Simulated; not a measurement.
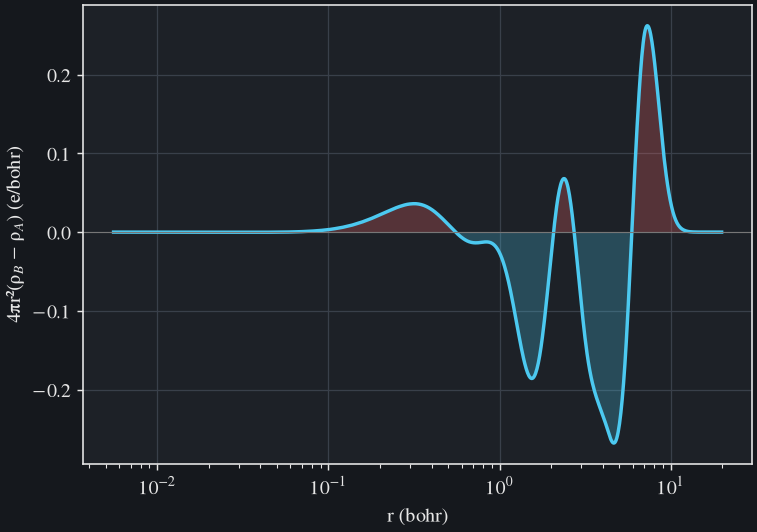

The fluorine ion F⁷⁺ was computed in two configurations: 1s1 5f1 (high spin); 1s1 6p1 (high spin). Computed with the in-house radial solver: scalar-relativistic Kohn-Sham, SCAN, spin-polarised, spherical densities, finite nucleus.

The plot shows the radial density of run B less that of run A; on the logarithmic r axis, areas aren't charges.

Question: Which run is A and which is B? Where does the charge move?

Answer: A is 1s1 5f1 (high spin); B is 1s1 6p1 (high spin). B holds 0.71 electrons more than A where the difference is positive (most at r = 7.3 bohr) and 0.71 electrons fewer where it is negative (most at r = 4.7 bohr), with no net change. The energy of B less that of A is 10.1 eV.

Timing: of two timed runs behind this, the shorter took 0.08 s of wall time and the longer 0.09 s, on one thread (processor not recorded).
